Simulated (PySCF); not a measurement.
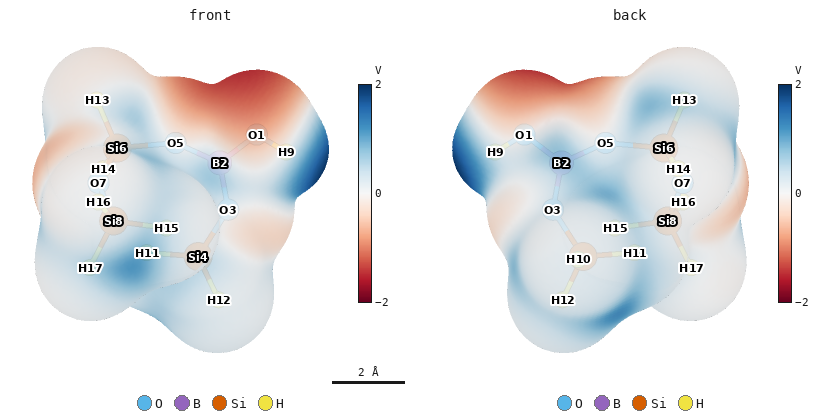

Figure. BH$_{9}$O$_{4}$Si$_{3}$. The molecular electrostatic potential painted on the density surface at 0.001 e/bohr³, seen from the front and from behind; red is negative and blue positive.

Geometry: PBE0-D3(BJ)/def2-SVP.

Theory: PySCF 2.14.0, PBE0/pcSseg-1, SCF density, gas phase, non-relativistic.

Input

```
{"job": {"kind": "nmr", "xc": "PBE0", "basis": "pcSseg-1"}, "charge": 0, "multiplicity": 1}
O      2.367299    -0.247574     1.876296
B      1.514495    -0.328802     0.823420
O      0.912102    -1.529555     0.544346
Si    -0.076399    -2.181806    -0.624611
O      1.304423     0.797879     0.090784
Si     0.433571     1.648441    -1.020378
O     -1.159501     1.682276    -0.596216
Si    -2.333971     1.079552     0.406601
H      2.449576    -1.099277     2.316069
H      0.754066    -2.846796    -1.668786
H     -0.907893    -1.120218    -1.268454
H     -0.965741    -3.177951     0.032325
H      0.952327     3.037624    -1.032043
H      0.567781     1.003751    -2.355722
H     -1.745630     0.059600     1.329552
H     -2.917560     2.189822     1.212338
H     -3.404967     0.439348    -0.409636
```

Command:

```sh
OMP_NUM_THREADS=1 python cluster_run.py task.json out
```

Q: Describe the electrostatic potential map.

A: The most negative region (about −1.4 V) lies over O1, the most positive (about +1.8 V) over H9. O1 is a likely acceptor of a hydrogen bond.

Q: What dipole moment does the calculation give?

A: Its dipole moment is 1.94 D.

Time and hardware: the PBE0/pcSseg-1 NMR shielding run behind this (17 atoms in its input) took 30 s of wall time on one thread of AMD EPYC 9R45, with a peak memory of 1.2 GiB. The host was shared, so the time is rough.
